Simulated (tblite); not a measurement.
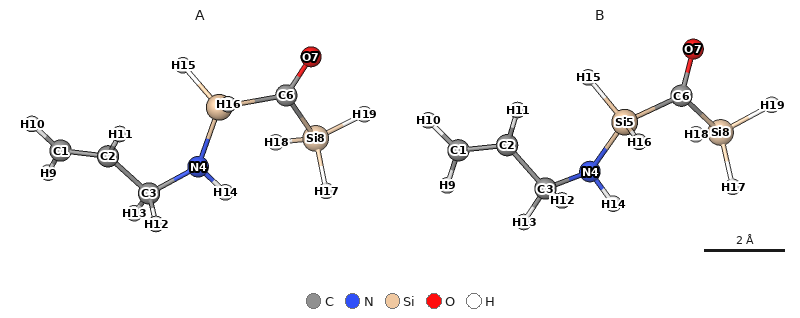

Two geometries of C4H11NOSi2, drawn at one scale. One is the start of a relaxation, the other its converged end. Style: ball-and-stick. Shown at a tilt.

Computed with tblite 0.8.0, GFN2-xTB geometry optimisation, gas phase. 

Q: Which geometry has the lower energy?

A: Structure A is the relaxed one. The energy falls by 70.8 kJ/mol in 147 geometry steps. The atom that moves furthest after the best rigid fit is H16 (1.01 Å). Largest moves by element: H 1.01 Å, O 0.56 Å, N 0.43 Å, Si 0.41 Å, C 0.30 Å. Among the contacts that change: C6–Si8 1.825 → 1.930 Å, N4–Si5 1.782 → 1.712 Å, N4–H14 1.043 → 1.009 Å, C6–O7 1.241 → 1.218 Å. Among the angles between lasting bonds that change: C3–N4–Si5 108.0° → 126.7°, C3–C2–H11 123.2° → 114.8°, N4–Si5–C6 112.6° → 104.5°. Among other motions, groups turn about Si5–C6 by about 35°, C6–Si8 by about 25°.

The GFN2-xTB geometry optimisation behind this (19 atoms in its input) took 2.1 s on one thread of Arm Neoverse N1, with a peak memory of 0.18 GiB. The host was shared with other jobs.
